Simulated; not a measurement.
# H-capped Ge nanowire along [112] with a Si core (78 atoms) in motion, part 2 of 3

Wanted: a short trajectory of H-capped Ge nanowire along [112] with a Si core (78 atoms) with its pair distributions.

Kohn-Sham DFT, PBEsol, PAW (set soft_2), plane waves.

The cell: 9 Si, 27 Ge and 42 H. Only the Γ point is sampled, in a cell whose periodic width is 21 Å.

So far. Step 2 (Single point at the start): The r.m.s. force component of 0.41 eV/Å sets the starting point.

### 3. Dynamics started at 900 K

A Nosé–Hoover thermostat steers the temperature while disturbing the dynamics little. The time step is 0.5 fs, short enough for the stretching of bonds to hydrogen.

Contents of input.yaml:

```yaml
crystal:
  lattice:
    - [16.49929, 0.0, 0.0]
    - [0.0, 17.14331, 0.0]
    - [0.0, 0.0, 20.78882]
  atoms:
    [... the 78 atom lines of step 2 ...]
kpoints:
  mp_grid: { grid: [1, 1, 1] }
hamiltonian:
  xc: pbesol
scf:
  occupations: { method: fermi_dirac, width: 0.078 }
output:
  forces: true
md:
  timestep: 0.5
  n_steps: 148
  ensemble: nvt_nose_hoover
  temperature: 900
  initial_velocities: maxwell_boltzmann
  seed: 7568
```

Run with:

```sh
$ dft run input.yaml --threads 8 --pin off --max-ram 15872MiB --backend cpu --events-out ev --progress --plain --runs-dir out
```

Numbers of over 12 decimals in the logs are rounded to 6 here.

The program printed:

```text
Warning: md: disabling space-group detection — thermal motion breaks the input geometry's symmetry, so no spatial operation reduces the k-mesh or symmetrises the density; time reversal is kept, so that k and −k are solved as one point where they differ and the mesh holds both, and exact exchange and, on two spinor components, a DFT+U term hold to it where the run has them: [...]
[...]
Crystal: 78 atoms, lattice volume = 5880.169 Å³
Basis set: ecut = 420 eV, 114891 PW (Γ), exchange–correlation on 240×240×288 points (8 copies of the dense FFT grid, shifted against one another)
Bands: 306, of which v1, the nominal top of the filled ones, is band 228 counted from 1 (227 counted from 0)
Symmetry: 1 space group operations
k-points: 1
[...]
SCF iter   1: F=—  HF=-121083.463467 eV  |F-HF|=—  |Δ(HF+E_count)|=         —  Δρ=2.16e-3  dr2=4.11e-1  ethr=1.77e-3  ⟨swp⟩=8.0  Hψ=1476  notcnv=0  defer=5
[...]
SCF iter   9: F=-121083.410670 eV  HF=-121083.410670 eV  |F-HF|=7.25e-8  |Δ(HF+E_count)|=   1.41e-6  Δρ=5.70e-7  dr2=3.57e-8  ethr=1.71e-11  ⟨swp⟩=4.0  Hψ=858  notcnv=0
SCF 1 converged in 9 iterations: F = -121083.410670 eV  dr2 = 3.57e-8
[...]
md step     0: t =     0.00 fs  T =   900.0 K  F+E_penalty+E_count = -121083.41067004 eV  E_kin = 8.957718 eV  conserved = -121074.45295211 eV  (9 SCF iters)
[... from here on, the SCF cycles and remarks between the steps are left out ...]
md step     1: t =     0.50 fs  T =   899.7 K  F+E_penalty+E_count = -121083.40749633 eV  E_kin = 8.954707 eV  conserved = -121074.45278900 eV  (8 SCF iters)
md step     2: t =     1.00 fs  T =   886.9 K  F+E_penalty+E_count = -121083.27948069 eV  E_kin = 8.827817 eV  conserved = -121074.45166441 eV  (8 SCF iters)
md step     3: t =     1.50 fs  T =   863.4 K  F+E_penalty+E_count = -121083.04333770 eV  E_kin = 8.593529 eV  conserved = -121074.44981790 eV  (8 SCF iters)
md step     4: t =     2.00 fs  T =   831.9 K  F+E_penalty+E_count = -121082.72740595 eV  E_kin = 8.279885 eV  conserved = -121074.44755528 eV  (8 SCF iters)
md step     5: t =     2.50 fs  T =   795.9 K  F+E_penalty+E_count = -121082.36680992 eV  E_kin = 7.921679 eV  conserved = -121074.44522029 eV  (4 SCF iters)
md step     6: t =     3.00 fs  T =   759.1 K  F+E_penalty+E_count = -121081.99792253 eV  E_kin = 7.554943 eV  conserved = -121074.44316557 eV  (3 SCF iters)
md step     7: t =     3.50 fs  T =   724.6 K  F+E_penalty+E_count = -121081.65283115 eV  E_kin = 7.211487 eV  conserved = -121074.44168022 eV  (3 SCF iters)
md step     8: t =     4.00 fs  T =   694.7 K  F+E_penalty+E_count = -121081.35491573 eV  E_kin = 6.914567 eV  conserved = -121074.44089753 eV  (3 SCF iters)
md step     9: t =     4.50 fs  T =   670.8 K  F+E_penalty+E_count = -121081.11667607 eV  E_kin = 6.676735 eV  conserved = -121074.44077204 eV  (3 SCF iters)
md step    10: t =     5.00 fs  T =   653.1 K  F+E_penalty+E_count = -121080.94025539 eV  E_kin = 6.500312 eV  conserved = -121074.44113039 eV  (8 SCF iters)
md step    11: t =     5.50 fs  T =   641.0 K  F+E_penalty+E_count = -121080.82000172 eV  E_kin = 6.379869 eV  conserved = -121074.44175765 eV  (4 SCF iters)
md step    12: t =     6.00 fs  T =   633.5 K  F+E_penalty+E_count = -121080.74566731 eV  E_kin = 6.305323 eV  conserved = -121074.44249032 eV  (4 SCF iters)
md step    13: t =     6.50 fs  T =   629.4 K  F+E_penalty+E_count = -121080.70496828 eV  E_kin = 6.264469 eV  conserved = -121074.44325514 eV  (3 SCF iters)
md step    14: t =     7.00 fs  T =   627.4 K  F+E_penalty+E_count = -121080.68491931 eV  E_kin = 6.244329 eV  conserved = -121074.44404825 eV  (3 SCF iters)
md step    15: t =     7.50 fs  T =   626.1 K  F+E_penalty+E_count = -121080.67210574 eV  E_kin = 6.231461 eV  conserved = -121074.44489609 eV  (3 SCF iters)
md step    16: t =     8.00 fs  T =   624.1 K  F+E_penalty+E_count = -121080.65247211 eV  E_kin = 6.211796 eV  conserved = -121074.44581452 eV  (3 SCF iters)
md step    17: t =     8.50 fs  T =   620.0 K  F+E_penalty+E_count = -121080.61128026 eV  E_kin = 6.170621 eV  conserved = -121074.44677653 eV  (3 SCF iters)
md step    18: t =     9.00 fs  T =   612.2 K  F+E_penalty+E_count = -121080.53374768 eV  E_kin = 6.093242 eV  conserved = -121074.44768736 eV  (3 SCF iters)
md step    19: t =     9.50 fs  T =   599.5 K  F+E_penalty+E_count = -121080.40663235 eV  E_kin = 5.966573 eV  conserved = -121074.44838510 eV  (3 SCF iters)
md step    20: t =    10.00 fs  T =   580.9 K  F+E_penalty+E_count = -121080.22072445 eV  E_kin = 5.781590 eV  conserved = -121074.44867247 eV  (8 SCF iters)
md step    21: t =    10.50 fs  T =   556.2 K  F+E_penalty+E_count = -121079.97385713 eV  E_kin = 5.536310 eV  conserved = -121074.44835539 eV  (4 SCF iters)
md step    22: t =    11.00 fs  T =   526.3 K  F+E_penalty+E_count = -121079.67370606 eV  E_kin = 5.238516 eV  conserved = -121074.44731078 eV  (4 SCF iters)
md step    23: t =    11.50 fs  T =   493.0 K  F+E_penalty+E_count = -121079.33941258 eV  E_kin = 4.907317 eV  conserved = -121074.44555691 eV  (4 SCF iters)
[...]
md step   141: t =    70.50 fs  T =   497.8 K  F+E_penalty+E_count = -121078.45142070 eV  E_kin = 4.954672 eV  conserved = -121074.43998615 eV  (4 SCF iters)
md step   142: t =    71.00 fs  T =   479.9 K  F+E_penalty+E_count = -121078.26404045 eV  E_kin = 4.776884 eV  conserved = -121074.43942262 eV  (4 SCF iters)
md step   143: t =    71.50 fs  T =   468.8 K  F+E_penalty+E_count = -121078.14405306 eV  E_kin = 4.665583 eV  conserved = -121074.43949534 eV  (4 SCF iters)
md step   144: t =    72.00 fs  T =   464.2 K  F+E_penalty+E_count = -121078.09007538 eV  E_kin = 4.619723 eV  conserved = -121074.43999063 eV  (3 SCF iters)
md step   145: t =    72.50 fs  T =   465.3 K  F+E_penalty+E_count = -121078.09395463 eV  E_kin = 4.631488 eV  conserved = -121074.44068519 eV  (3 SCF iters)
md step   146: t =    73.00 fs  T =   471.2 K  F+E_penalty+E_count = -121078.14410283 eV  E_kin = 4.689533 eV  conserved = -121074.44143235 eV  (3 SCF iters)
md step   147: t =    73.50 fs  T =   480.4 K  F+E_penalty+E_count = -121078.22787740 eV  E_kin = 4.781348 eV  conserved = -121074.44216871 eV  (4 SCF iters)
md step   148: t =    74.00 fs  T =   491.8 K  F+E_penalty+E_count = -121078.33277927 eV  E_kin = 4.894500 eV  conserved = -121074.44287694 eV  (8 SCF iters)
SCF converged after 8 iterations
Free energy (F): -121078.332779 eV
[...]
Internal energy: -121078.332777 eV  (E = F + TS)
E sigma→0 (E₀):  -121078.332778 eV
Entropy (-TS):   -0.000003 eV (-0.000 meV/atom)
Fermi energy:    -2.414854 eV
[...]
--- Forces (eV/Å), atoms counted from 1 ---
  atom   1  Si     0.81406827    -0.15671383     0.39174955
  atom   2  Ge    -1.09131899     0.31019278     0.37223431
  atom   3  Ge    -1.69674797     0.49943519     0.26670269
  atom   4  Ge    -0.46133523     0.00035186     1.28388660
  atom   5  Ge     0.32933711     1.45922396    -1.53096728
  atom   6  Ge    -0.66845642    -1.03467660    -0.62923694
  atom   7  Si     0.52146343    -1.26329803    -0.02377457
  atom   8  Si    -0.07429376     1.08289876    -1.14017730
  atom   9  Si     0.62225664     0.17450794     1.12387419
  atom  10  Ge     0.16565702     0.32303794    -1.04648609
  atom  11  Ge     0.34660635     0.00642739     0.54891604
  atom  12  Ge    -2.52933439    -0.25256775    -0.13012173
  atom  13  Ge    -1.04827197    -0.46063471     0.24667992
  atom  14  Ge    -1.41839958     0.00997675    -0.08315028
[...]
atom  77  H      0.32040474    -0.08706624     0.58999745
  atom  78  H      0.04520129     0.21655366    -0.22626129
  max |Σ_I F_I| component: 1.87e-5 eV/Å
--- MD trajectory: 148 steps, t = 0.0 → 74.0 fs ---
  final state: T = 491.8 K   F+E_penalty+E_count = -121078.33277927 eV   E_kin = 4.894500 eV
  conserved energy: peak-to-peak 1.514e-2 eV (1.941e-4 eV/atom) over 74.0 fs
```

The job ended after 22 min (8 threads of Arm Neoverse V2, shared host; peak memory 5.9 GiB; 2.8 h of CPU time).

The program notes that it switched symmetry off.

The trajectory, sampled:

```
time (fs)  T (K)  potential (meV/atom)  conserved (meV/atom)
      0.0    900                   0.0                  0.00
      5.0    653                  31.7                  0.15
     10.0    581                  40.9                  0.05
     15.0    425                  61.0                  0.13
     19.5    460                  56.9                  0.13
     24.5    520                  49.7                  0.10
     29.5    515                  51.1                  0.14
     34.5    608                  40.0                  0.04
     39.5    504                  54.3                  0.13
     44.5    525                  52.7                  0.09
     49.5    552                  50.3                  0.07
     54.5    535                  54.0                  0.16
     59.0    666                  38.5                  0.08
     64.0    622                  45.8                  0.14
     69.0    577                  53.0                  0.10
     74.0    492                  65.1                  0.13
```

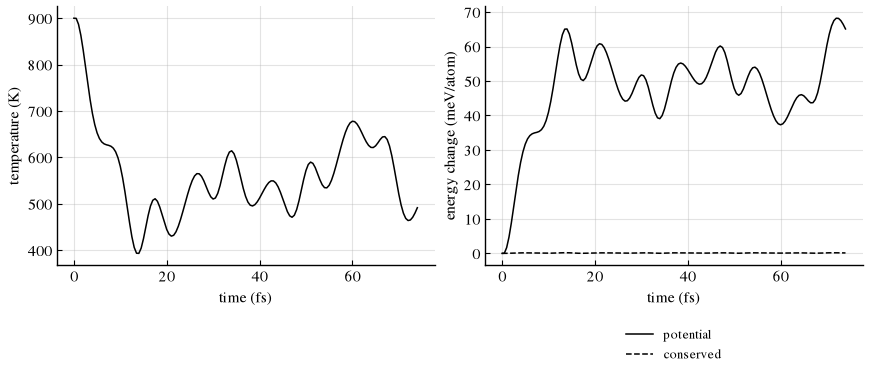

Temperature and energies against time.

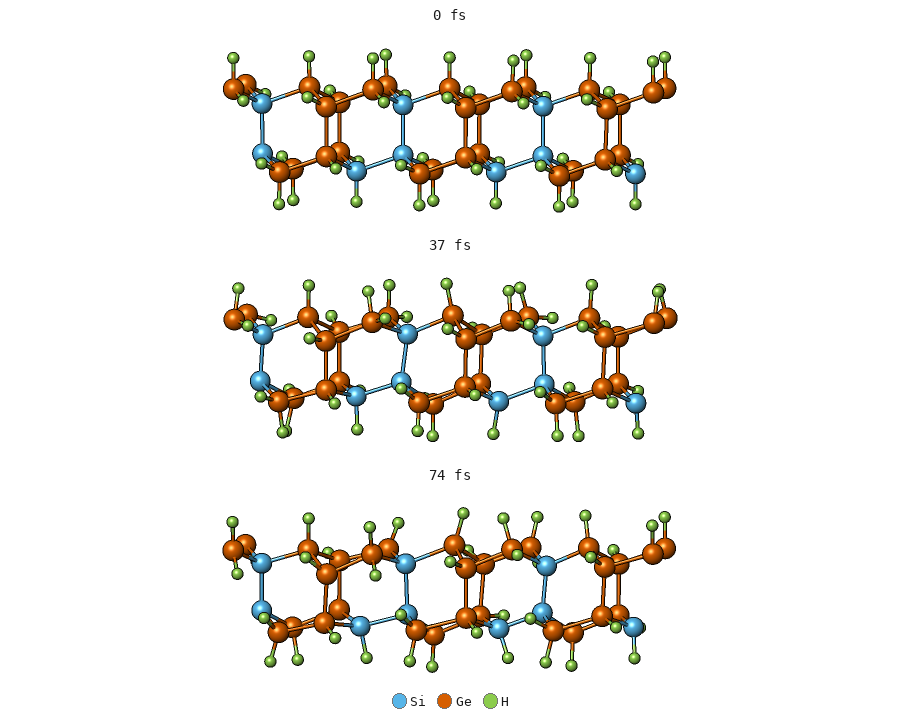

3 frames of the run.

Mean square displacement from the first frame to the last: Si 0.061 Å², Ge 0.073 Å², H 0.34 Å².

Mean square displacement against time lag:

```
time lag (fs)  Ge (Å²)  H (Å²)  Si (Å²)
          0.5   7.1e-6  3.3e-4   1.3e-5
          3.5   3.4e-4  0.0153   6.1e-4
          6.5  0.00112  0.0463  0.00202
          9.5  0.00228  0.0834  0.00411
         11.0  0.00298   0.102  0.00537
         14.0  0.00462   0.141  0.00826
         17.0  0.00657   0.184   0.0116
         20.0  0.00880   0.232   0.0153
         23.0   0.0112   0.278   0.0192
         26.0   0.0139   0.312   0.0231
         27.5   0.0152   0.323   0.0251
         30.5   0.0181   0.335   0.0289
         33.5   0.0211   0.341   0.0327
         37.0   0.0249   0.346   0.0370
```

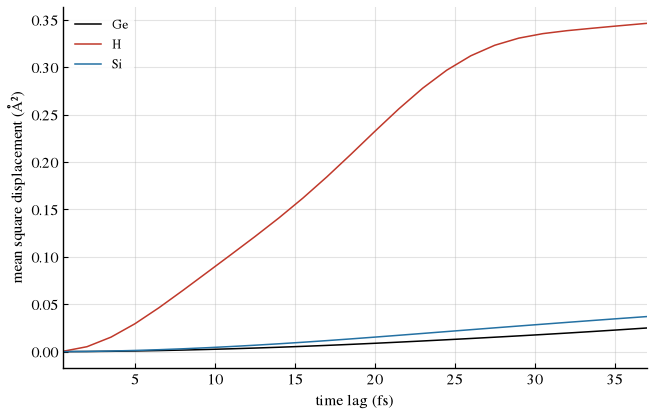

Mean square displacement, plotted against time lag.

The drift taken off is the plain mean over atoms, not the centre of mass, so with hydrogen in the cell the heavy atoms' values at short lags are too large.

Over the second half of 74 fs the temperature averages 561 K with swings of 64 K r.m.s. The conserved energy stays within 0.19 meV/atom, peak to peak. From first frame to last H has the largest mean square displacement, 0.34 Å² at the end; the farthest move is 1.11 Å. The mean temperature of 561 K lies well off the 900 K of the input, so the thermostat hasn't yet brought the run to equilibrium. The run spans 0.07 ps, too short for its means to be equilibrium values.

### 4. Structure statistics late in the run

The g(r) is a mean over the second half; what follows it is taken at the last frame.

Bonds before and after, by the cutoffs listed below:

```
 pair  bonds before  bonds after  mean before (Å)  mean after (Å)  spread before (Å)  spread after (Å)
 H-Ge            39           39            1.532           1.595              0.026             0.052
 H-Si             3            3            1.504           1.544              0.018             0.027
Ge-Ge            24           24            2.448           2.454              0.030             0.051
Ge-Si            21           21            2.452           2.355              0.030             0.076
Si-Si             6            6            2.447           2.377              0.009             0.075
```

Mean of 14 frames; normalised to the volume that the atoms fill. g(r), total and by pair (bins of 0.2 Å):

```
r (Å)  total   H-H  H-Ge  H-Si  Ge-Ge  Ge-Si  Si-Si
 1.40   0.72  0.00  1.67  0.82   0.00   0.00   0.00
 1.60   3.22  0.00  8.11  1.58   0.00   0.00   0.00
 1.80   0.05  0.00  0.15  0.00   0.00   0.00   0.00
 2.00   0.00  0.00  0.00  0.00   0.00   0.00   0.00
 2.20   0.22  0.17  0.00  0.00   0.03   1.47   3.35
 2.40   1.72  0.65  0.00  0.00   5.76   8.04  15.15
 2.60   0.54  0.78  0.00  0.00   1.90   1.05   0.00
 2.80   0.17  0.37  0.13  0.10   0.00   0.08   0.00
 3.00   0.41  0.18  0.61  1.01   0.00   0.00   0.00
 3.20   0.99  0.42  1.36  2.91   0.00   0.00   0.00
 3.40   1.06  1.04  1.35  1.92   0.13   0.00   0.00
 3.60   0.76  1.28  0.61  0.51   0.33   0.78   0.00
 3.80   1.10  1.11  0.54  0.46   1.25   4.29   2.27
 4.00   1.27  0.76  0.77  0.96   2.77   3.76   1.19
 4.20   0.95  0.62  1.08  0.93   0.80   2.00   0.00
 4.40   0.75  0.38  0.84  1.09   0.78   1.20   0.00
 4.60   0.79  0.32  0.55  0.83   1.60   2.34   1.11
 4.80   0.49  0.26  0.36  0.30   1.24   1.00   0.97
 5.00   0.37  0.22  0.48  0.79   0.02   0.24   0.26
 5.20   0.60  0.20  0.75  1.95   0.15   0.00   0.22
 5.40   0.51  0.32  0.61  1.18   0.30   0.06   0.42
 5.60   0.42  0.42  0.28  0.37   1.01   0.17   1.00
 5.80   0.36  0.36  0.38  0.42   0.29   0.27   0.08
 6.00   0.50  0.34  0.64  0.50   0.46   0.60   0.00
 6.20   0.47  0.31  0.58  0.29   0.64   0.68   0.00
 6.40   0.43  0.45  0.61  0.22   0.27   0.14   0.00
 6.60   0.48  0.45  0.75  0.22   0.16   0.18   0.36
 6.80   0.52  0.43  0.56  0.44   0.74   0.32   1.15
```

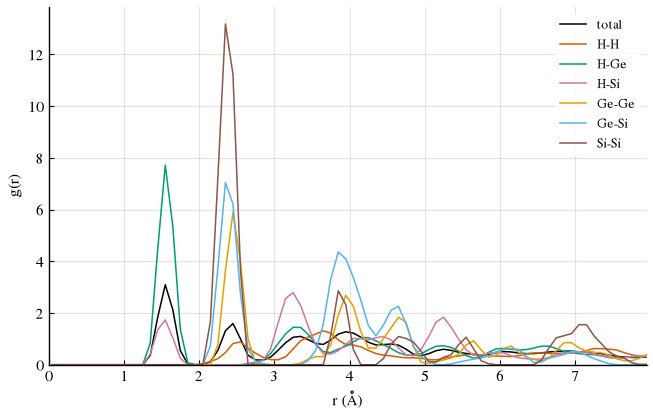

Pair distribution functions, lightly smoothed.

Bonds by pair of elements; cutoffs follow the first minimum of g(r), held within bounds set by covalent radii, and pairs that aren't listed don't count as bonded:

```
pair A-B  cutoff (Å)  bonds  mean length (Å)  spread (Å)  shortest (Å)  B about A  A about B
    H-Ge        1.89     39             1.59       0.052          1.50      0.929       1.44
    H-Si        1.78      3             1.54       0.027          1.51      0.071      0.333
   Ge-Ge        2.98     24             2.45       0.051          2.34       1.78       1.78
   Ge-Si        3.02     21             2.35       0.076          2.24      0.778       2.33
   Si-Si        2.88      6             2.38       0.075          2.27       1.33       1.33
```

How many atoms have how many bonded neighbours:

```
element  mean   1   4
     Ge     4   0  27
      H     1  42   0
     Si     4   0   9
```

Bond angles, per cent of each kind in bins of 5°:

```
angle (°)  Ge-Ge-H  H-Ge-Si  Ge-Ge-Si  Ge-Ge-Ge  Ge-Si-Si
    85–90      6.7      0.0       0.0       0.0       0.0
    90–95      3.3      3.0       0.0       3.7       0.0
   95–100     10.0      0.0      10.0       0.0       3.7
  100–105     10.0     21.2      20.0      11.1      18.5
  105–110     21.7     33.3      26.7      44.4      33.3
  110–115     18.3     15.2      20.0      29.6      11.1
  115–120     16.7     15.2      16.7      11.1      11.1
  120–125     13.3      0.0       3.3       0.0      18.5
  125–130      0.0     12.1       3.3       0.0       3.7
```

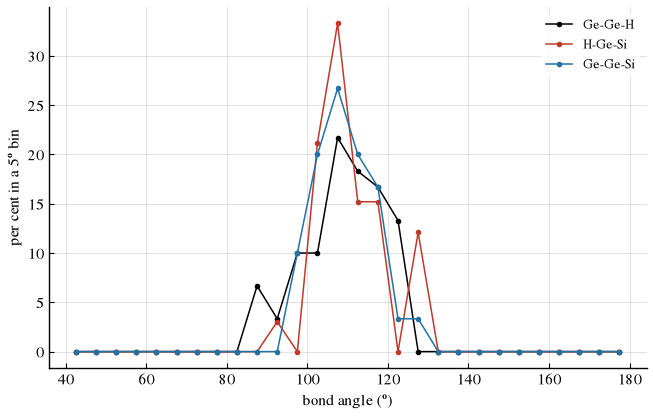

Distributions of the most common bond angles.

Bond angles (no mean is given where the spread exceeds 20°):

```
   angle  count  mean (°)  spread (°)
 Ge-Ge-H     60       108         9.9
 H-Ge-Si     33       110         7.8
Ge-Ge-Si     30       110           7
Ge-Ge-Ge     27       109         4.8
Ge-Si-Si     27       111         7.2
```

With the cutoffs above, all Ge atoms have 4, all H atoms have 1 and all Si atoms have 4 bonded neighbours. The Ge-Ge-H angle averages 108° with a spread of 10°.

[end of part 2 of 3]

[Logs are printed without paths, hosts, clocks, repeated set-up lines and the standing remarks that a program may print on its own settings, such as how far it seeks lower states.]

[Hosts, paths, dates, database ids (printed as entryN), source tags and the programs' standing remarks are cut or masked in the printed files.]
